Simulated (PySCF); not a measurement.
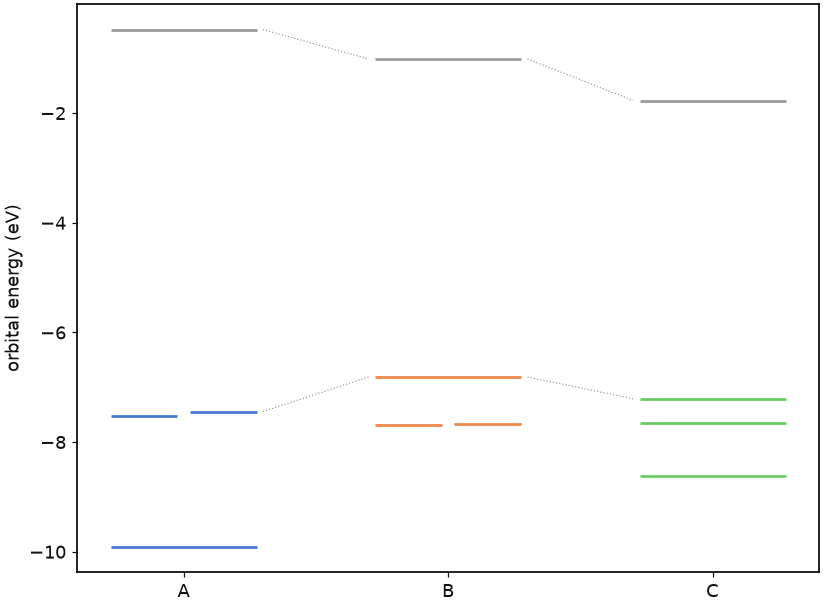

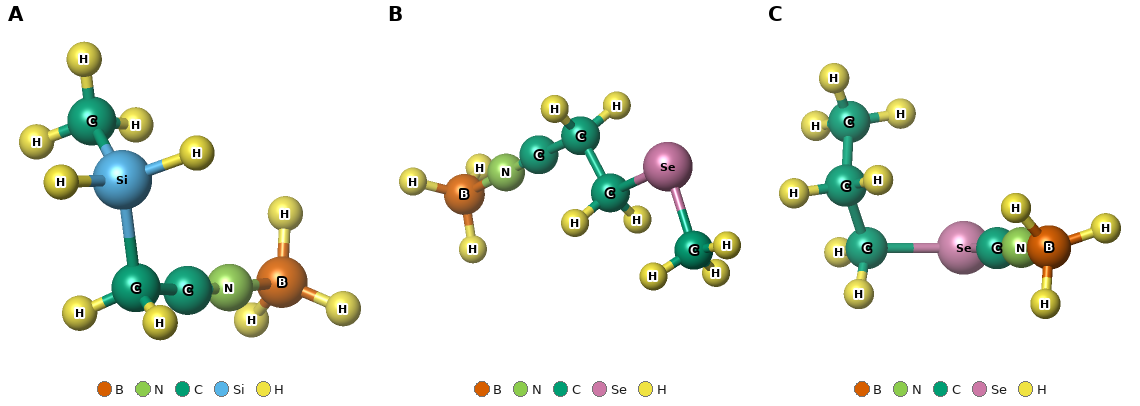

Related molecules: A is C₃H₁₀BNSi, SMILES [BH3-][N+]#CC[SiH2]C; B is C₄H₁₀BNSe, SMILES [BH3-][N+]#CCC[Se]C; C is C₄H₁₀BNSe, SMILES [BH3-][N+]#C[Se]CCC. Frontier orbital energies, PBE0/def2-SVPD in PySCF, at a GFN2-xTB geometry (no frequency check); drawn are at most three filled levels and, in grey, the LUMO with any level within 0.03 eV of it; dotted lines join the HOMOs and the LUMOs.

**What does the change do to the frontier levels?**

From A to B the HOMO rises by 0.63 eV and the LUMO falls by 0.54 eV, so the separation goes from 6.97 to 5.80 eV. From A to C the HOMO rises by 0.23 eV and the LUMO falls by 1.29 eV, so the separation goes from 6.97 to 5.44 eV.

Limits of at least one run: one conformer of a flexible molecule; spin-orbit coupling is left out, and with Se it can shift these levels and split any degenerate set; the tight-binding geometry is rougher than a DFT one and adds to the error.

Time and hardware: 3 timed runs behind this (TDDFT PBE0/def2-SVPD; inputs of 16 to 17 atoms) needed 30 to 55 s of wall time each, on one thread of Arm Neoverse V2. The hosts were shared, so the times are rough.
